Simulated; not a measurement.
## Simulated STM of 2H-CrSeTe on Ti(0001)

Wanted: filled- and empty-state images of 2H-CrSeTe on Ti(0001).

Main program and level: unnamed code; plane-wave DFT, PBE-D3(BJ), built-in PAW, in the first sound run; inputs show where later runs differ.

### Step 1. The structure

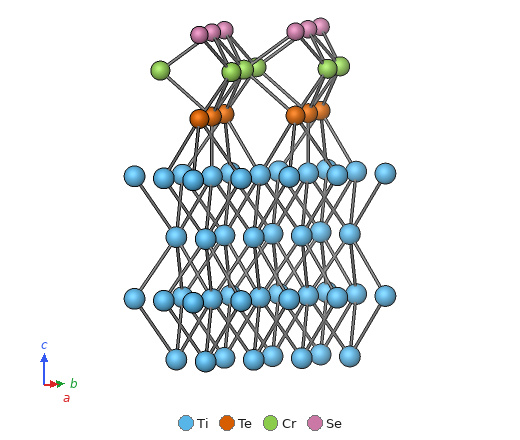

The cell as given, from the side, with the c axis up (titanium blue, tellurium orange, chromium green, selenium pink). 1×2×1 cells are drawn. Bonds to atoms that aren't drawn are left out. Some periodic images of atoms are drawn too.

The cell holds 25 atoms: 16 Ti, 3 Te, 3 Cr and 3 Se. Cell: a = 5.976 Å, b = 5.976 Å, c = 29.539 Å, α = 90.0°, β = 90.0°, γ = 120.0°. Vacuum lies along c.

### Step 2. Relaxation

The structure is relaxed first, because levels and dipoles at a surface follow the positions of the outer atoms.

File input.yaml:

```yaml
crystal:
  lattice:
    - [5.9755752861, 0.0, 0.0]
    - [-2.9877876431, 5.175, 0.0]
    - [0.0, 0.0, 29.5385783408]
  atoms:
    - { symbol: Ti, position: [0.16666667, 0.33333333, 0.2877592788] }
    - { symbol: Ti, position: [0.16666667, 0.83333333, 0.2877592788] }
    - { symbol: Ti, position: [0.66666667, 0.33333333, 0.2877592788] }
    - { symbol: Ti, position: [0.66666667, 0.83333333, 0.2877592788] }
    - { symbol: Ti, position: [0.0, 0.0, 0.3670555798] }
    - { symbol: Ti, position: [0.0, 0.5, 0.3670555798] }
    - { symbol: Ti, position: [0.5, 0.0, 0.3670555798] }
    - { symbol: Ti, position: [0.5, 0.5, 0.3670555798] }
    - { symbol: Ti, position: [0.16666667, 0.33333333, 0.4463518808] }
    - { symbol: Ti, position: [0.16666667, 0.83333333, 0.4463518808] }
    - { symbol: Ti, position: [0.66666667, 0.33333333, 0.4463518808] }
    - { symbol: Ti, position: [0.66666667, 0.83333333, 0.4463518808] }
    - { symbol: Ti, position: [0.0, 0.0, 0.5256481819] }
    - { symbol: Ti, position: [0.0, 0.5, 0.5256481819] }
    - { symbol: Ti, position: [0.5, 0.0, 0.5256481819] }
    - { symbol: Ti, position: [0.5, 0.5, 0.5256481819] }
    - { symbol: Te, position: [0.5, 0.5, 0.6035124573] }
    - { symbol: Te, position: [0.83333333, 0.16666666, 0.6035124573] }
    - { symbol: Te, position: [0.16666667, 0.83333333, 0.6035124573] }
    - { symbol: Cr, position: [0.5, 0.83333333, 0.6627357409] }
    - { symbol: Cr, position: [0.83333333, 0.5, 0.6627357409] }
    - { symbol: Cr, position: [0.16666667, 0.16666666, 0.6627357409] }
    - { symbol: Se, position: [0.5, 0.5, 0.7122407212] }
    - { symbol: Se, position: [0.83333333, 0.16666666, 0.7122407212] }
    - { symbol: Se, position: [0.16666667, 0.83333333, 0.7122407212] }
kpoints:
  mp_grid: { grid: [6, 6, 1] }
hamiltonian:
  xc: pbe
  dispersion: d3bj
scf:
  occupations: { method: fermi_dirac, width: 0.1 }
  convergence: { dr2_threshold: 1.0e-08 }
efield:
  axis: 3
  dipole_correction: true
  ramp_position: 0.97
  ramp_width: 0.06
relax:
  f_tol: 0.015
  max_steps: 90
  constraints: [{ sites: [0, 1, 2, 3, 4, 5, 6, 7] }]
output:
  write_potential: true
  write_density: true
  volumetric_format: npy
```

On the command line:

```bash
$ dft run input.yaml --threads 4 --pin off --max-ram 12288MiB --backend cpu --events-out ev --progress --plain --runs-dir out
```

Numbers of over 12 decimals in the logs are rounded to 6 here.

Log:

```text
Engine: dft, aarch64-unknown-linux-gnu
Pseudopotentials: kind: paw
Pseudopotential: Ti, paw, valence charge 12, recommended cutoff 420 eV (normal), Ti.paw
Pseudopotential: Te, paw, valence charge 16, recommended cutoff 420 eV (normal), Te.paw
Pseudopotential: Cr, paw, valence charge 14, recommended cutoff 420 eV (normal), Cr.paw
Pseudopotential: Se, paw, valence charge 16, recommended cutoff 420 eV (normal), Se.paw
Functional definition: PBE
  parameter kappa = 0.804
  parameter beta = 0.066725
  exchange = pbe_x(kappa = kappa, mu = beta*pi^2/3)
  correlation = pbe_c(beta = beta)
Crystal: 25 atoms, lattice volume = 913.439 Å³
Basis set: ecut = 420 eV, 17763 PW (Γ), exchange–correlation on 80×80×400 points (8 copies of the dense FFT grid, shifted against one another)
Bands: 198, of which v1, the nominal top of the filled ones, is band 165 counted from 1 (164 counted from 0)
Symmetry: 3 space group operations
Space group: P3 (ITA 143), of the structure as read, at distance tolerance 9.7e-5 Å
k-points: 8 of 36 (time reversal used)
Non-local potential: Ti, projectors of the file, l = 0: 3, l = 1: 2, l = 2: 3, l = 3: 1
Non-local potential: Te, projectors of the file, l = 0: 2, l = 1: 2, l = 2: 2, l = 3: 2
Non-local potential: Cr, projectors of the file, l = 0: 3, l = 1: 2, l = 2: 3, l = 3: 1
Non-local potential: Se, projectors of the file, l = 0: 2, l = 1: 2, l = 2: 3, l = 3: 1
PAW form: soft (Blöchl's): semilocal exchange-correlation on the pseudo side does not see the compensation charge
PAW one-centre angular grid: Ti, 590 points (default); XC on 64 Gauss nodes
PAW one-centre angular grid: Te, 590 points (default); XC on 64 Gauss nodes
PAW one-centre angular grid: Cr, 590 points (default); XC on 64 Gauss nodes
PAW one-centre angular grid: Se, 590 points (default); XC on 64 Gauss nodes
Initial density: superposition of atomic densities (neutral atoms: chi_scale 0, normalization atom), corrected by the library's trained network
Initial wavefunctions: pseudopotential atomic-orbital guess
Functional: x = pbe(κ = 0.804, μ = 0.219515), c = pbe(β = 0.066725)
SCF iter   1: F=—  HF=-87483.492797 eV  |F-HF|=—  |Δ(HF+E_count)|=         —  Δρ=2.18e-2  dr2=9.47e1  ethr=1.77e-3  p=-0.156 e·Å  D=-3.10e-2 V/Å  ΔV_dip=0.91 eV  dr2_dipole=4.50e1  V_vac-E_F(+/−)=4.78/3.87 eV  ⟨swp⟩=9.0  Hψ=6456  notcnv=0
efield: sawtooth ramp at fractional position 0.9700 (set: `efield.ramp_position`, or a place that a band, a saddle search or an elastic batch's reference lends), width 0.0600; the density the first Hamiltonian is built on has a dipole p = -0.156 e·Å; the dipole correction subtracts the counter field D = -3.10e-2 V/Å, which shifts the + side's vacuum level by +0.91 eV against the − side's; the planar-averaged density in the ramp window peaks in size at 7.2e-5 e/Å³
preconditioner: auto → LDOS  [metal: Δε(μ)=0.018 eV  Ē_g=3.946 eV  σ=0.100 eV  W_gap=0.05  n_scr=188 (ndim 8)  ℏωp=13.3 eV  f_vac=0.459  D(μ)=36.65/eV (n_scr^D=318)  β→1.0]
SCF iter   2: F=—  HF=-87483.138684 eV  |F-HF|=—  |Δ(HF+E_count)|=   3.54e-1  Δρ=1.53e-2  dr2=6.99e0  ethr=1.77e-3  p=-0.227 e·Å  D=-4.51e-2 V/Å  ΔV_dip=1.33 eV  dr2_dipole=3.18e-1  V_vac-E_F(+/−)=5.69/4.35 eV  ⟨swp⟩=3.5  Hψ=2563  notcnv=1
SCF iter   3: F=—  HF=-87482.814003 eV  |F-HF|=—  |Δ(HF+E_count)|=   3.25e-1  Δρ=1.85e-3  dr2=1.10e-1  ethr=1.77e-3  p=-0.163 e·Å  D=-3.23e-2 V/Å  ΔV_dip=0.95 eV  dr2_dipole=5.41e-2  V_vac-E_F(+/−)=5.26/4.31 eV  ⟨swp⟩=2.1  Hψ=2218  notcnv=0
SCF iter   4: F=—  HF=-87482.803209 eV  |F-HF|=—  |Δ(HF+E_count)|=   1.08e-2  Δρ=1.14e-3  dr2=8.22e-3  ethr=3.34e-5  p=-0.129 e·Å  D=-2.55e-2 V/Å  ΔV_dip=0.75 eV  dr2_dipole=3.99e-7  V_vac-E_F(+/−)=5.08/4.33 eV  ⟨swp⟩=2.8  Hψ=2452  notcnv=0
SCF iter   5: F=—  HF=-87482.802016 eV  |F-HF|=—  |Δ(HF+E_count)|=   1.19e-3  Δρ=2.92e-4  dr2=1.27e-3  ethr=2.49e-6  p=-0.131 e·Å  D=-2.60e-2 V/Å  ΔV_dip=0.77 eV  dr2_dipole=3.75e-5  V_vac-E_F(+/−)=5.11/4.34 eV  ⟨swp⟩=2.2  Hψ=3031  notcnv=0
SCF iter   6: F=—  HF=-87482.802320 eV  |F-HF|=—  |Δ(HF+E_count)|=   3.04e-4  Δρ=1.02e-4  dr2=3.27e-4  ethr=3.85e-7  p=-0.126 e·Å  D=-2.49e-2 V/Å  ΔV_dip=0.74 eV  dr2_dipole=5.51e-5  V_vac-E_F(+/−)=5.08/4.35 eV  ⟨swp⟩=2.8  Hψ=2103  notcnv=0
SCF iter   7: F=—  HF=-87482.802330 eV  |F-HF|=—  |Δ(HF+E_count)|=   1.03e-5  Δρ=4.15e-5  dr2=3.07e-5  ethr=9.91e-8  p=-0.126 e·Å  D=-2.50e-2 V/Å  ΔV_dip=0.74 eV  dr2_dipole=3.08e-7  V_vac-E_F(+/−)=5.09/4.35 eV  ⟨swp⟩=2.2  Hψ=2003  notcnv=0
SCF iter   8: F=—  HF=-87482.802228 eV  |F-HF|=—  |Δ(HF+E_count)|=   1.02e-4  Δρ=3.27e-5  dr2=1.83e-5  ethr=9.32e-9  p=-0.126 e·Å  D=-2.49e-2 V/Å  ΔV_dip=0.74 eV  dr2_dipole=3.04e-6  V_vac-E_F(+/−)=5.09/4.35 eV  ⟨swp⟩=2.9  Hψ=2795  notcnv=0
SCF iter   9: F=—  HF=-87482.802130 eV  |F-HF|=—  |Δ(HF+E_count)|=   9.81e-5  Δρ=1.17e-5  dr2=4.10e-6  ethr=5.54e-9  p=-0.126 e·Å  D=-2.49e-2 V/Å  ΔV_dip=0.73 eV  dr2_dipole=1.65e-6  V_vac-E_F(+/−)=5.09/4.36 eV  ⟨swp⟩=2.0  Hψ=1985  notcnv=0
SCF iter  10: F=—  HF=-87482.802130 eV  |F-HF|=—  |Δ(HF+E_count)|=   3.20e-7  Δρ=6.92e-6  dr2=1.10e-6  ethr=1.24e-9  p=-0.125 e·Å  D=-2.49e-2 V/Å  ΔV_dip=0.73 eV  dr2_dipole=2.64e-7  V_vac-E_F(+/−)=5.09/4.36 eV  ⟨swp⟩=2.2  Hψ=1723  notcnv=0
SCF iter  11: F=—  HF=-87482.802131 eV  |F-HF|=—  |Δ(HF+E_count)|=   9.44e-8  Δρ=2.96e-6  dr2=1.32e-7  ethr=3.32e-10  p=-0.125 e·Å  D=-2.48e-2 V/Å  ΔV_dip=0.73 eV  dr2_dipole=1.01e-8  V_vac-E_F(+/−)=5.09/4.36 eV  ⟨swp⟩=2.6  Hψ=2888  notcnv=0
SCF iter  12: F=—  HF=-87482.802131 eV  |F-HF|=—  |Δ(HF+E_count)|=  1.31e-10  Δρ=7.73e-7  dr2=2.92e-8  ethr=3.99e-11  p=-0.125 e·Å  D=-2.48e-2 V/Å  ΔV_dip=0.73 eV  dr2_dipole=9.62e-9  V_vac-E_F(+/−)=5.09/4.36 eV  ⟨swp⟩=2.6  Hψ=3528  notcnv=0
SCF iter  13: F=-87482.802131 eV  HF=-87482.802131 eV  |F-HF|=3.27e-9  |Δ(HF+E_count)|=   2.85e-8  Δρ=4.84e-7  dr2=7.88e-9  ethr=3.03e-12  p=-0.125 e·Å  D=-2.48e-2 V/Å  ΔV_dip=0.73 eV  dr2_dipole=3.56e-9  V_vac-E_F(+/−)=5.09/4.36 eV  ⟨swp⟩=9.4  Hψ=9261  notcnv=0
[...]
SCF iter   5: F=—  HF=-87484.552187 eV  |F-HF|=—  |Δ(HF+E_count)|=   8.58e-5  Δρ=3.10e-6  dr2=2.50e-7  ethr=4.13e-10  p=-0.123 e·Å  D=-2.43e-2 V/Å  ΔV_dip=0.72 eV  dr2_dipole=3.71e-8  V_vac-E_F(+/−)=5.09/4.37 eV  ⟨swp⟩=2.6  Hψ=2809  notcnv=0
SCF iter   6: F=—  HF=-87484.552187 eV  |F-HF|=—  |Δ(HF+E_count)|=   1.06e-7  Δρ=8.31e-7  dr2=1.90e-8  ethr=7.58e-11  p=-0.123 e·Å  D=-2.43e-2 V/Å  ΔV_dip=0.72 eV  dr2_dipole=2.07e-9  V_vac-E_F(+/−)=5.09/4.37 eV  ⟨swp⟩=2.0  Hψ=2066  notcnv=0
SCF iter   7: F=-87484.552187 eV  HF=-87484.552187 eV  |F-HF|=7.12e-9  |Δ(HF+E_count)|=   4.57e-8  Δρ=4.04e-7  dr2=3.78e-9  ethr=3.03e-12  p=-0.123 e·Å  D=-2.43e-2 V/Å  ΔV_dip=0.72 eV  dr2_dipole=2.10e-11  V_vac-E_F(+/−)=5.09/4.37 eV  ⟨swp⟩=9.9  Hψ=9576  notcnv=0
WARN: dispersion: an atom stands within reach of a switch of its C6 between two reference coordination numbers of its element: through that C6 alone, e_disp changes by 0.025 eV or more while the distances to its neighbours run over a stretch of 0.05 Å that contains this geometry (sites counted from 0 in the run's list of atoms or, in a supercell that it derives, in that cell's: here a list of 25) — site 19 (Cr): coordination number 6.165 (about 5.93 to 6.40 with every neighbour 0.05 Å farther or nearer), switch near 6.223 between the references 1.827 (weight 0.98) and 10.619 (weight 0.02), e_disp changing by some 0.23 eV; [rest of the remark cut]
SCF 13 converged in 7 iterations: F = -87484.552187 eV  dr2 = 3.78e-9
relax step  13: F+E_penalty+E_count = -87484.55218742 eV  Δ(F+E_penalty+E_count) = -3.477e-4 eV  max|allowed force component| = 9.783e-3 eV/Å  Δτ_max = 0.0035 Å  (7 SCF iters, accepted)
NSCF: frozen V_eff on 8 k-points
the band table was solved once a step of the walk had ended and its energy, with any forces and stress, was formed, with the checks that follow a solve (5559 applications of the Hamiltonian). They found nothing against the state; the energy, forces and stress were not computed again (output.eigenvalues in the input reference)
dispersion: the relaxed geometry stands within reach of a switch of an atom's C6, across which e_disp changes (each atom's share, over what another start of this relaxation can change, on this fixed cell, each atom moved by 0.025 Å at the most, and none along a coordinate that relax.constraints holds: site 19 (Cr), some 0.20 eV, crossed with nearer neighbours; site 20 (Cr), some 0.20 eV, crossed with nearer neighbours; site 21 (Cr), some 0.20 eV, crossed with nearer neighbours; some 0.61 eV in sum): a start on the other side of the switch can end at another minimum, lower or higher, and the walk did not compare the two: [rest of the remark cut]
SCF converged after 7 iterations
Free energy (F): -87484.552187 eV
Harris-Foulkes:  -87484.552187 eV  (|F-HF|=7.12e-9)
Internal energy: -87483.356211 eV  (E = F + TS)
E sigma→0 (E₀):  -87483.954199 eV
Entropy (-TS):   -1.195977 eV (-47.839 meV/atom)
Fermi energy:    4.354320 eV
Dipole field:    D = -0.024325 V/Å  (p = -0.122794 e·Å, saw-weighted, corrected)
Work function:   Φ+ = 5.0903 eV   Φ− = 4.3718 eV
Levels:          The Fermi level and band energies are counted from a zero that moves with the ramp; work functions are not
--- Per-component energies (eV) ---
  E_band       = -7685.878469
  E_kinetic    = 6274.670404
  E_local      = -417344.045941  (includes V_loc(G=0)·N_el)
  E_nonlocal   = -2339.708416
  E_hartree    = 206374.018147
  E_xc         = -2655.449022
  E_vxc        = -3081.225150  (∫ρ·V_xc dr)
  E_paw        = -40074.120457  (= ΣΔE_a)
  E_vpaw       = -3946.074618  (= ΣTr[D̂ρ^β])
  E_aug_tail   = 0.000827  (compensation charges beyond the density's cutoff)
  E_efield     = 0.001493  (sawtooth field / dipole correction)
  E_vefield    = 2.455352  (∫n·V_field dr)
  E_ewald      = 162293.656891
  E_disp       = -12.380136  (pairwise vdW)
  E_smearing   = -1.195977  (= −TS)
  E_closure    = 0.000000  (closes the sum)
  Σ components = -87484.552187   (vs F -87484.552187, Δ=0.00e0)
--- Forces (eV/Å), atoms counted from 1 ---
  atom   1  Ti     0.02882450     0.01555683     0.77129857
  atom   2  Ti     0.00000000     0.00000000     0.73666463
  atom   3  Ti    -0.02788486     0.01718434     0.77129857
  atom   4  Ti    -0.00093964    -0.03274116     0.77129857
  atom   5  Ti     0.03096655     0.02997439    -0.78852667
  atom   6  Ti    -0.04144186     0.01183062    -0.78852667
  atom   7  Ti     0.01047531    -0.04180501    -0.78852667
  atom   8  Ti    -0.00000000     0.00000000    -0.67353822
  atom   9  Ti    -0.00014767    -0.00019691    -0.00371816
  atom  10  Ti    -0.00000000     0.00000000    -0.00304065
  atom  11  Ti     0.00024437    -0.00002943    -0.00371816
  atom  12  Ti    -0.00009670     0.00022634    -0.00371816
  atom  13  Ti     0.00173880    -0.00082144    -0.00128075
  atom  14  Ti    -0.00015801     0.00191656    -0.00128075
  atom  15  Ti    -0.00158078    -0.00109512    -0.00128075
  atom  16  Ti     0.00000000     0.00000000    -0.00215303
  atom  17  Te     0.00000000     0.00000000     0.00697346
  atom  18  Te     0.00000000     0.00000000    -0.00768853
  atom  19  Te    -0.00000000     0.00000000    -0.00385496
  atom  20  Cr     0.00645288    -0.00757099     0.00533775
  atom  21  Cr    -0.00978311    -0.00180286     0.00533775
  atom  22  Cr     0.00333023     0.00937386     0.00533775
  atom  23  Se     0.00000000     0.00000000    -0.00634539
  atom  24  Se     0.00000000     0.00000000    -0.00238925
  atom  25  Se     0.00000000     0.00000000     0.00600618
  max |Σ_I F_I| component: 3.36e-5 eV/Å
--- Band table (eV; the first three rows and the last of 8) ---
  k-point 0: bands = [... 161 lower, 4.5144, 4.5144, 4.5917, 4.6698, 4.6698, 4.7924, 4.7970, 4.7970, ... 29 higher]
  k-point 1: bands = [... 161 lower, 4.5274, 4.5475, 4.5529, 4.5856, 4.5957, 4.6170, 4.6964, 4.7119, ... 29 higher]
  k-point 2: bands = [... 161 lower, 4.1920, 4.3119, 4.3308, 4.3603, 4.4021, 4.4629, 4.5036, 4.5321, ... 29 higher]
  k-point 7: bands = [... 161 lower, 3.9894, 4.0214, 4.0519, 4.0627, 4.0977, 4.1554, 4.3091, 4.3800, ... 29 higher]
--- Relaxed structure (13 steps of the walk, 12 accepted, 0 SCFs on fresh bases) ---
  F+E_penalty+E_count = -87484.55218742 eV   max|allowed force component| = 9.783e-3 eV/Å
  atoms:
    - { symbol: Ti, position: [0.166667, 0.333333, 0.287759] }
    - { symbol: Ti, position: [0.166667, 0.833333, 0.287759] }
    - { symbol: Ti, position: [0.666667, 0.333333, 0.287759] }
    - { symbol: Ti, position: [0.666667, 0.833333, 0.287759] }
    - { symbol: Ti, position: [-1.7763568410546117e-17, -8.141635607664949e-18, 0.367056] }
    - { symbol: Ti, position: [5.551115123125783e-17, 0.5, 0.367056] }
    - { symbol: Ti, position: [0.500000, -8.141635607261054e-18, 0.367056] }
    - { symbol: Ti, position: [0.500000, 0.5, 0.367056] }
    - { symbol: Ti, position: [0.158207, 0.334134, 0.443937] }
    - { symbol: Ti, position: [0.166667, 0.833333, 0.444365] }
    - { symbol: Ti, position: [0.665866, 0.324073, 0.443937] }
    - { symbol: Ti, position: [0.675927, 0.841793, 0.443937] }
    - { symbol: Ti, position: [0.010023, 0.00466279, 0.519151] }
    - { symbol: Ti, position: [-0.00466279, 0.505360, 0.519151] }
    - { symbol: Ti, position: [0.494640, -0.010023, 0.519151] }
    - { symbol: Ti, position: [0.500000, 0.5, 0.513653] }
    - { symbol: Te, position: [0.500000, 0.5, 0.605155] }
    - { symbol: Te, position: [0.833333, 0.166667, 0.597250] }
    - { symbol: Te, position: [0.166667, 0.833333, 0.598694] }
    - { symbol: Cr, position: [0.498930, 0.831230, 0.662722] }
    - { symbol: Cr, position: [0.832300, 0.501070, 0.662722] }
    - { symbol: Cr, position: [0.168770, 0.167700, 0.662722] }
    - { symbol: Se, position: [0.500000, 0.5, 0.713031] }
    - { symbol: Se, position: [0.833333, 0.166667, 0.710794] }
    - { symbol: Se, position: [0.166667, 0.833333, 0.711341] }
```

It took 16 min on 4 threads of Arm Neoverse V1, shared host; peak memory 3.8 GiB.

This run has no spin polarisation, although Cr can carry a moment.

The steps of the relaxation:

```tsv
step	energy less that of the first step (eV)	largest force component (eV/Å)
1	0.0000	5.9243
2	-0.9618	1.1975
3	-1.4071	1.0822
4	-1.6431	3.3164
5	-1.6038	0.7727
6	-1.7302	0.4671
7	-1.7405	0.3252
8	-1.7479	0.1123
9	-1.7488	0.0831
10	-1.7492	0.0643
11	-1.7496	0.0425
12	-1.7497	0.0474
13	-1.7501	0.0098
```

Relaxation step 5 was tried and not accepted.

The run keeps the 3 symmetry operations that it works with, so distortions that break them were not tested.

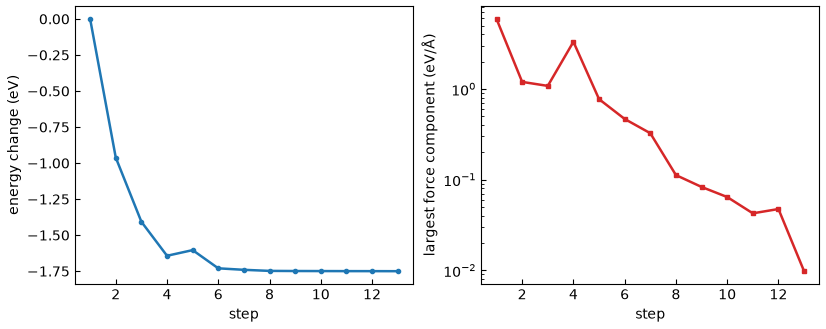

Energy and largest force along the relaxation.

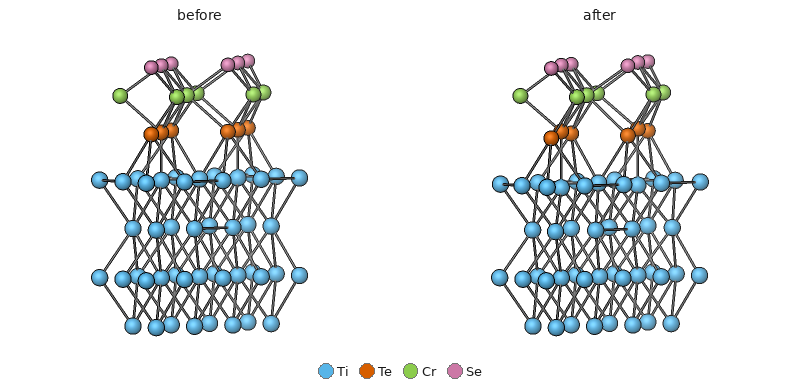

The structure before and after the relaxation, drawn at the same scale. Bonds to atoms that aren't drawn are left out.

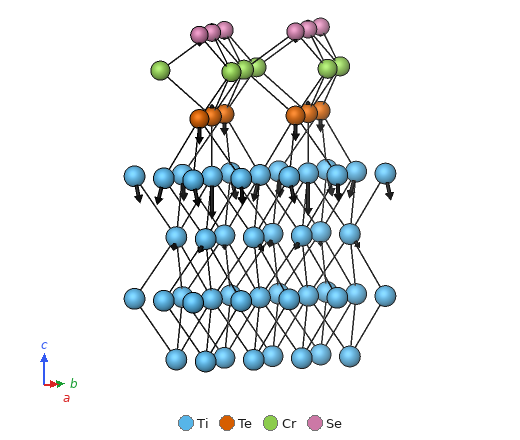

Displacements in the relaxation, exaggerated; the longest in the cell stands for 0.35 Å. Bonds to atoms that aren't drawn are left out. 1×2×1 cells are drawn. Some periodic images of atoms are drawn too.

The atoms that moved most (Å):

```tsv
atom	dx	dy	dz	length
Ti16	0.000	0.000	-0.354	0.354
Ti15	-0.002	-0.052	-0.192	0.199
Ti14	-0.044	0.028	-0.192	0.199
Ti13	0.046	0.024	-0.192	0.199
Te18	0.000	0.000	-0.185	0.185
Te19	0.000	0.000	-0.142	0.142
Ti9	-0.053	0.004	-0.071	0.089
Ti12	0.030	0.044	-0.071	0.089
```

This step gave:

| Property | Result |
| --- | --- |
| energy at zero smearing | -87483.9542 eV |
| work function, upper face | 5.090 eV |
| work function, lower face | 4.372 eV |
| dipole along the normal | -0.1228 e·Å |
| step between the vacuum levels | 0.7185 eV |

The relaxation took 13 steps and lowered the energy by 1.8 eV; the largest force on the free atoms ends at 0.0098 eV/Å.

The work function of the upper face is 5.09 eV.

(Part 1 of 3 ends here.)

[Logs are printed without paths, hosts, clocks, repeated set-up lines and the standing remarks that a program may print on its own settings, such as how far it seeks lower states.]

[Hosts, paths, dates, database ids (printed as entryN), source tags and the programs' standing remarks are cut or masked in the printed files.]
